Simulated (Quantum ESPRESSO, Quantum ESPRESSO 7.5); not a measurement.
# 1T-MnCl2, 1 layer: cutoff convergence

Aim: how far one choice must go before the vacuum level and the energy of 1T-MnCl2, 1 layer stand still, and what it costs.

Method: plane-wave DFT, PBE, SPMS norm-conserving pseudopotentials, in Quantum ESPRESSO 7.5.

## Step 1: The starting structure

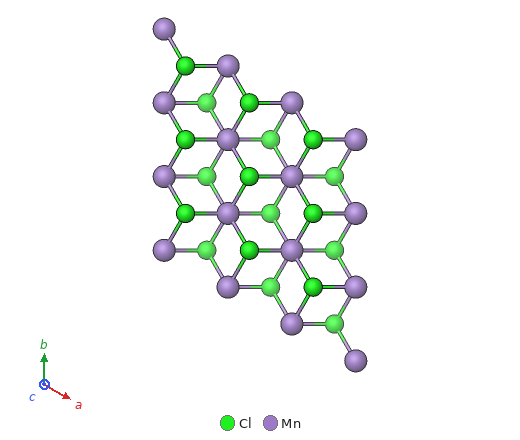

Start, viewed from above; chlorine green, manganese light purple. 3×3×1 cells are drawn. Some periodic images of atoms are drawn too.

The cell holds 3 atoms: 2 Cl and 1 Mn. Its edges and angles: a = 3.720 Å, b = 3.720 Å, c = 18.959 Å, α = 90.0°, β = 90.0°, γ = 120.0°. It derives from MnCl2. Vacuum lies along c.

## Step 2: Self-consistent run: ecutwfc 90 Ry, ecutrho 360 Ry

The first run is the reference of the series.

File c0.in:

```
&control
  prefix = 'c0'
  outdir = './out'
  pseudo_dir = './pseudo'
  calculation = 'scf'
  tprnfor = .true.
/
&system
  ibrav = 0
  nat = 3
  ntyp = 2
  ecutwfc = 90
  ecutrho = 360
  occupations = 'smearing'
  smearing = 'fd'
  degauss = 0.004
  assume_isolated = 'esm'
  esm_bc = 'bc1'
  nspin = 2
  starting_magnetization(2) = 0.67
/
&electrons
  conv_thr = 1e-07
  mixing_beta = 0.4
  electron_maxstep = 120
  mixing_mode = 'local-TF'
/
ATOMIC_SPECIES
  Cl  35.4500  17_Cl_7_1.9_1.9_pbe_n_v1.0.upf
  Mn  54.9380  25_Mn_15_1.8_2.3_pbe_n_v1.0.upf
CELL_PARAMETERS angstrom
  3.72000000000000 0.00000000000000 0.00000000000000
  -1.86000000000000 3.22161450207811 0.00000000000000
  0.00000000000000 0.00000000000000 18.95873454046228
ATOMIC_POSITIONS crystal
  Cl  0.666666666667 0.333333333333 -0.051657839722
  Mn  0.000000000000 0.000000000000 0.000000000000
  Cl  0.333333333333 0.666666666667 0.051657839722
K_POINTS automatic
  6 6 1 0 0 0
```

The run is started by

```
$ OMP_NUM_THREADS=1 mpirun -n 4 pw.x -nk 2 -in c0.in > c0.out
```

Output:

```text
Program PWSCF v.7.5 starts
[citation notice left out]

     Parallel version (MPI & OpenMP), running on       4 processor cores
     Number of MPI processes:                 4
     Threads/MPI process:                     1

     MPI processes distributed on     1 nodes
[...]
Current dimensions of program PWSCF are:
     Max number of different atomic species (ntypx) = 10
     Max number of k-points (npk) =  40000
     Max angular momentum in pseudopotentials (lmaxx) =  4
     Message from routine setup:
     using ibrav=0 with symmetry is DISCOURAGED, use correct ibrav instead

     K-points division:     npool     =       2
     R & G space division:  proc/nbgrp/npool/nimage =       2
     Subspace diagonalization in iterative solution of the eigenvalue problem:
     a serial algorithm will be used

     Parallelization info
     --------------------
     sticks:   dense  smooth     PW     G-vecs:    dense   smooth      PW
     Min         618     618    174                88556    88556   13280
     Max         619     619    175                88565    88565   13295
     Sum        1237    1237    349               177121   177121   26575

     Using Slab Decomposition

     bravais-lattice index     =            0
     lattice parameter (alat)  =       7.0298  a.u.
     unit-cell volume          =    1533.2835 (a.u.)^3
     number of atoms/cell      =            3
     number of atomic types    =            2
     number of electrons       =        29.00
     number of Kohn-Sham states=           19
     kinetic-energy cutoff     =      90.0000  Ry
     charge density cutoff     =     360.0000  Ry
     scf convergence threshold =      1.0E-07
     mixing beta               =       0.4000
     number of iterations used =            8  local-TF  mixing
     Exchange-correlation= PBE
                           (   1   4   3   4   0   0   0)

     Effective Screening Medium Method
     =================================
     Boundary Conditions: Vacuum-Slab-Vacuum
     total charge in unit cell        =   0.0000
     grid points for fit at edges     =        4

     celldm(1)=   7.029781  celldm(2)=   0.000000  celldm(3)=   0.000000
     celldm(4)=   0.000000  celldm(5)=   0.000000  celldm(6)=   0.000000

     crystal axes: (cart. coord. in units of alat)
               a(1) = (   1.000000   0.000000   0.000000 )
               a(2) = (  -0.500000   0.866025   0.000000 )
               a(3) = (   0.000000   0.000000   5.096434 )

     reciprocal axes: (cart. coord. in units 2 pi/alat)
               b(1) = (  1.000000  0.577350 -0.000000 )
               b(2) = (  0.000000  1.154701  0.000000 )
               b(3) = (  0.000000 -0.000000  0.196216 )

     PseudoPot. # 1 for Cl read from file:
     ./pseudo/17_Cl_7_1.9_1.9_pbe_n_v1.0.upf
     Pseudo is Norm-conserving + core correction, Zval =  7.0
     Generated using ONCVPSP code by D. R. Hamann
     Using radial grid of 1030 points,  6 beta functions with:
                l(1) =   0
                l(2) =   0
                l(3) =   1
                l(4) =   1
                l(5) =   2
                l(6) =   2

     PseudoPot. # 2 for Mn read from file:
     ./pseudo/25_Mn_15_1.8_2.3_pbe_n_v1.0.upf
     Pseudo is Norm-conserving + core correction, Zval = 15.0
     Generated using ONCVPSP code by D. R. Hamann
     Using radial grid of 1462 points,  6 beta functions with:
                l(1) =   0
                l(2) =   0
                l(3) =   1
                l(4) =   1
                l(5) =   2
                l(6) =   2

     atomic species   valence    mass     pseudopotential
     Cl                7.00    35.45000     Cl( 1.00)
     Mn               15.00    54.93800     Mn( 1.00)

     Starting magnetic structure
     atomic species   magnetization
     Cl              0.000
     Mn              0.670

     12 Sym. Ops., with inversion, found

   Cartesian axes

     site n.     atom                  positions (alat units)
         1        Cl     tau(   1) = (   0.5000000   0.2886751  -0.2632708  )
         2        Mn     tau(   2) = (   0.0000000   0.0000000   0.0000000  )
         3        Cl     tau(   3) = (  -0.0000000   0.5773503   0.2632708  )

     number of k points=     7  Fermi-Dirac smearing, width (Ry)=  0.0040
                       cart. coord. in units 2pi/alat
        k(    1) = (   0.0000000   0.0000000   0.0000000), wk =   0.0277778
        k(    2) = (   0.0000000   0.1924501   0.0000000), wk =   0.1666667
        k(    3) = (   0.0000000   0.3849002   0.0000000), wk =   0.1666667
        k(    4) = (   0.0000000  -0.5773503   0.0000000), wk =   0.0833333
        k(    5) = (   0.1666667   0.2886751   0.0000000), wk =   0.1666667
        k(    6) = (   0.1666667   0.4811252   0.0000000), wk =   0.3333333
        k(    7) = (   0.3333333   0.5773503   0.0000000), wk =   0.0555556

     Dense  grid:   177121 G-vectors     FFT dimensions: (  45,  45, 225)

     Estimated max dynamical RAM per process >     167.02 MB

     Estimated total dynamical RAM >     581.59 MB
     Generating pointlists ...
     new r_m :   0.2617 (alat units)  1.8400 (a.u.) for type    1
     new r_m :   0.2617 (alat units)  1.8400 (a.u.) for type    2

     Initial potential from superposition of free atoms

     starting charge      28.9995, renormalised to      29.0000

     negative rho (up, down):  2.134E-06 5.946E-07
     Starting wfcs are   18 randomized atomic wfcs +    1 random wfcs

     total cpu time spent up to now is        1.4 secs

     per-process dynamical memory:    99.8 Mb

     Self-consistent Calculation

     iteration #  1     ecut=    90.00 Ry     beta= 0.40
     Davidson diagonalization with overlap
     ethr =  1.00E-02,  avg # of iterations = 12.0

     negative rho (up, down):  3.090E-08 2.249E-08

     total cpu time spent up to now is        5.3 secs

     total energy              =    -276.83588075 Ry
     estimated scf accuracy    <       0.74552522 Ry

     total magnetization       =     5.00 Bohr mag/cell
     absolute magnetization    =     5.00 Bohr mag/cell

     iteration #  2     ecut=    90.00 Ry     beta= 0.40
[...]
total energy              =    -276.98825890 Ry
     estimated scf accuracy    <       0.29134134 Ry

     total magnetization       =     5.00 Bohr mag/cell
     absolute magnetization    =     5.00 Bohr mag/cell

     iteration #  3     ecut=    90.00 Ry     beta= 0.40
[...]
c_bands:  1 eigenvalues not converged
     c_bands:  2 eigenvalues not converged
[...]
negative rho (up, down):  1.864E-04 1.866E-04

[...]
total energy              =    -277.07574260 Ry
     estimated scf accuracy    <       0.01169845 Ry

     total magnetization       =     5.00 Bohr mag/cell
     absolute magnetization    =     5.00 Bohr mag/cell

     iteration # 12     ecut=    90.00 Ry     beta= 0.40
[...]
c_bands:  1 eigenvalues not converged
     c_bands:  1 eigenvalues not converged
     c_bands:  1 eigenvalues not converged
[...]
negative rho (up, down):  1.199E-05 1.296E-05

[...]
total energy              =    -277.06549720 Ry
     estimated scf accuracy    <       0.01441025 Ry

     total magnetization       =     5.00 Bohr mag/cell
     absolute magnetization    =     5.00 Bohr mag/cell

     iteration # 13     ecut=    90.00 Ry     beta= 0.40
[...]
c_bands:  2 eigenvalues not converged
     c_bands:  2 eigenvalues not converged
     c_bands:  1 eigenvalues not converged
[...]
negative rho (up, down):  5.429E-06 5.988E-06

[...]
total energy              =    -277.08337954 Ry
     estimated scf accuracy    <       0.03552236 Ry

     total magnetization       =     5.00 Bohr mag/cell
     absolute magnetization    =     5.00 Bohr mag/cell

     iteration # 14     ecut=    90.00 Ry     beta= 0.40
[...]
negative rho (up, down):  9.829E-07 1.014E-06

[...]
total energy              =    -277.07687452 Ry
     estimated scf accuracy    <       0.03602192 Ry

     total magnetization       =     5.00 Bohr mag/cell
     absolute magnetization    =     5.00 Bohr mag/cell

[...]
iteration # 19     ecut=    90.00 Ry     beta= 0.40
[...]
negative rho (up, down):  1.304E-04 1.637E-04

[...]
total energy              =    -277.07055345 Ry
     estimated scf accuracy    <       0.00013003 Ry

     total magnetization       =     5.00 Bohr mag/cell
     absolute magnetization    =     5.00 Bohr mag/cell

     iteration # 20     ecut=    90.00 Ry     beta= 0.40
[...]
negative rho (up, down):  7.517E-05 9.336E-05

[...]
total energy              =    -277.07053976 Ry
     estimated scf accuracy    <       0.00001199 Ry

     total magnetization       =     5.00 Bohr mag/cell
     absolute magnetization    =     5.00 Bohr mag/cell

     iteration # 21     ecut=    90.00 Ry     beta= 0.40
[...]
negative rho (up, down):  2.934E-07 3.431E-07

[...]
total energy              =    -277.07051480 Ry
     estimated scf accuracy    <       0.00003275 Ry

     total magnetization       =     5.00 Bohr mag/cell
     absolute magnetization    =     5.00 Bohr mag/cell

     iteration # 22     ecut=    90.00 Ry     beta= 0.40
[...]
negative rho (up, down):  6.906E-06 7.368E-06

[...]
total energy              =    -277.07051060 Ry
     estimated scf accuracy    <       0.00000166 Ry

     total magnetization       =     5.00 Bohr mag/cell
     absolute magnetization    =     5.00 Bohr mag/cell

     iteration # 23     ecut=    90.00 Ry     beta= 0.40
[...]
negative rho (up, down):  3.582E-06 4.515E-06

[...]
total energy              =    -277.07050199 Ry
     estimated scf accuracy    <       0.00000110 Ry

     total magnetization       =     5.00 Bohr mag/cell
     absolute magnetization    =     5.00 Bohr mag/cell

     iteration # 24     ecut=    90.00 Ry     beta= 0.40
[...]
negative rho (up, down):  5.594E-06 5.717E-06

[...]
total energy              =    -277.07049611 Ry
     estimated scf accuracy    <       0.00000075 Ry

     total magnetization       =     5.00 Bohr mag/cell
     absolute magnetization    =     5.00 Bohr mag/cell

     iteration # 25     ecut=    90.00 Ry     beta= 0.40
[...]
negative rho (up, down):  7.655E-06 7.742E-06

[...]
total energy              =    -277.07049605 Ry
     estimated scf accuracy    <       0.00000014 Ry

     total magnetization       =     5.00 Bohr mag/cell
     absolute magnetization    =     5.00 Bohr mag/cell

     iteration # 26     ecut=    90.00 Ry     beta= 0.40
[...]
c_bands:  1 eigenvalues not converged
[...]
Magnetic moment per site  (integrated on atomic sphere of radius R)
     atom   1 (R=0.262)  charge=  5.2415  magn=  0.1499
     atom   2 (R=0.262)  charge= 12.9192  magn=  4.1654
     atom   3 (R=0.262)  charge=  5.2415  magn=  0.1499

[...]
End of self-consistent calculation

 ------ SPIN UP ------------

          k = 0.0000 0.0000 0.0000 ( 22177 PWs)   bands (ev):

   -86.2442 -55.5008 -55.3974 -55.3974 -22.6125 -20.6731 -11.4480 -11.4480
   -11.0189  -8.4749  -8.4749  -8.2501  -8.0975  -8.0975  -7.0949  -5.1280
    -5.1280  -1.6048  -0.6345

          k = 0.0000 0.1925 0.0000 ( 22165 PWs)   bands (ev):

   -86.2441 -55.5005 -55.3994 -55.3979 -22.4190 -20.7411 -11.5581 -11.3093
   -10.9764  -9.4708  -9.0990  -8.1887  -7.6945  -7.5334  -7.1257  -5.6715
    -5.2629  -0.8386  -0.3403

          k = 0.0000 0.3849 0.0000 ( 22082 PWs)   bands (ev):

   -86.2439 -55.5001 -55.4034 -55.3989 -21.9408 -20.9436 -12.0186 -11.1478
   -10.9311  -9.8074  -9.7048  -8.3130  -7.6912  -7.5673  -7.3479  -6.0000
    -5.2757  -0.3802   0.3174

          k = 0.0000-0.5774 0.0000 ( 22096 PWs)   bands (ev):

   -86.2438 -55.4998 -55.4054 -55.3994 -21.5457 -21.1853 -12.4838 -11.0442
   -10.4263 -10.3918  -9.4871  -8.4551  -7.9450  -7.8254  -7.5636  -5.7901
    -5.2004  -0.3710   0.5005

          k = 0.1667 0.2887 0.0000 ( 22109 PWs)   bands (ev):

   -86.2440 -55.5002 -55.4020 -55.3990 -22.0832 -20.8717 -11.6003 -11.3392
   -11.1346  -9.8322  -9.6336  -8.0278  -7.8125  -7.4266  -7.1591  -5.9587
    -5.5169   0.1313   0.2325

          k = 0.1667 0.4811 0.0000 ( 22090 PWs)   bands (ev):

   -86.2438 -55.4998 -55.4044 -55.4004 -21.6129 -21.1090 -12.1830 -11.3493
   -11.0631  -9.9316  -9.4548  -8.5490  -7.9153  -7.6636  -7.3231  -5.8223
    -5.5205   0.2192   1.0623

[...]
the Fermi energy is    -4.5569 ev

!    total energy              =    -277.07049721 Ry
     estimated scf accuracy    <       0.00000003 Ry
     smearing contrib. (-TS)   =      -0.00000028 Ry
     internal energy E=F+TS    =    -277.07049692 Ry

     The total energy is F=E-TS. E is the sum of the following terms:
     one-electron contribution =     322.46742578 Ry
     hartree contribution      =    -164.10269671 Ry
     xc contribution           =     -52.20683249 Ry
     ewald contribution        =    -383.22839350 Ry

     total magnetization       =     5.00 Bohr mag/cell
     absolute magnetization    =     5.00 Bohr mag/cell

     convergence has been achieved in  26 iterations

     Forces acting on atoms (cartesian axes, Ry/au):

     atom    1 type  1   force =     0.00000000    0.00000000   -0.12762255
     atom    2 type  2   force =     0.00000000    0.00000000    0.00000000
     atom    3 type  1   force =     0.00000000   -0.00000000    0.12762255

     Total force =     0.180486     Total SCF correction =     0.000466

[...]
=------------------------------------------------------------------------------=
   JOB DONE.
=------------------------------------------------------------------------------=
[...]
```

Run time: 2.5 min. Hardware: 4 MPI ranks of Arm Neoverse V1, shared host; peak memory 0.77 GiB; 9.8 min of CPU time.

This step gave:

```
free energy                                                    : -3769.7362 eV
Fermi energy                                                   : -4.557 eV
magnetization                                                  : 5 μB
absolute magnetization                                         : 5 μB
site moments                                                   : 0.1499, 4.165, 0.1499 μB
vacuum line at the lower end of the cell, over the Fermi level : 4.557 eV
vacuum line at the upper end of the cell, over the Fermi level : 4.557 eV
```

Electrostatic potential energy of an electron; zero at the Fermi level. Potential energy, planar mean against z:

| z (Å) | potential energy, planar mean (eV) |
| --- | --- |
| -9 | 4.56 |
| -8 | 4.56 |
| -7 | 4.56 |
| -6 | 4.56 |
| -5 | 4.56 |
| -4 | 4.55 |
| -3 | 4.50 |
| -2 | 3.19 |
| -1 | -7.74 |
| 0 | -12.8 |
| 1 | -7.74 |
| 2 | 3.19 |
| 3 | 4.50 |
| 4 | 4.55 |
| 5 | 4.56 |
| 6 | 4.56 |
| 7 | 4.56 |
| 8 | 4.56 |
| 9 | 4.56 |

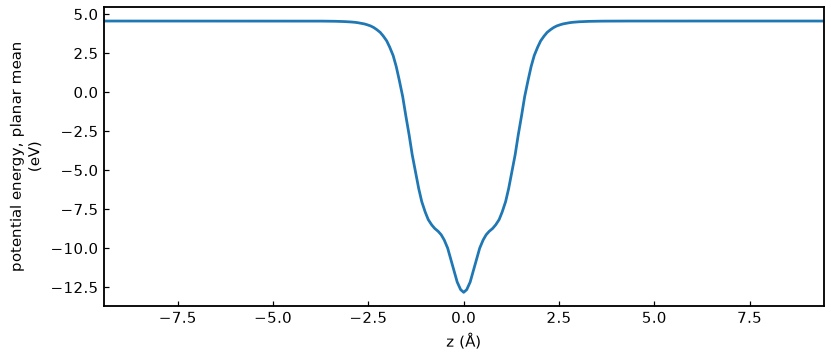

Potential energy, planar mean against z.

The program's own clock; routines nest. Time by routine:

| routine | wall time (s) | calls |
| --- | --- | --- |
| PWSCF | 146.6 | 1 |
| electrons | 144.8 | 1 |
| c_bands | 114.7 | 26 |
| cegterg | 106.3 | 184 |
| h_psi | 91.41 | 1702 |
| fftw | 84.52 | 36652 |
| vloc_psi | 81.73 | 1702 |
| mix_rho | 15.2 | 26 |
| sum_band | 9.86 | 26 |
| ffts | 9.6 | 3071 |
| add_vuspsi | 4.83 | 1702 |
| calbec | 4.8 | 1730 |
| h_psi:calbec | 4.67 | 1702 |
| v_of_rho | 4.61 | 27 |

The vacuum levels are read from the outermost 0.7 Å of the cell on either side.

The run needed 26 iterations to bring the estimated error under 1e-07 Ry; the largest force on any atom, held or free, is 3.28 eV/Å, so this geometry is far from relaxed and its levels are not those of the real material. The cell keeps a moment of 5.0 μB.

Inside the slab this potential holds the local part of the pseudopotentials, which can be repulsive at the nuclei; only its value in the vacuum has a meaning of its own.

(Continued in part 2 of 4.)

[Logs are printed without paths, hosts, clocks, repeated set-up lines and the standing remarks that a program may print on its own settings, such as how far it seeks lower states.]

[Hosts, paths, dates, database ids (printed as entryN), source tags and the programs' standing remarks are cut or masked in the printed files.]

[Maps of the electrostatic potential energy from the unnamed code leave out the sawtooth potential of an applied field or a dipole correction, so their vacuum need not be flat; planar profiles and work functions include it.]
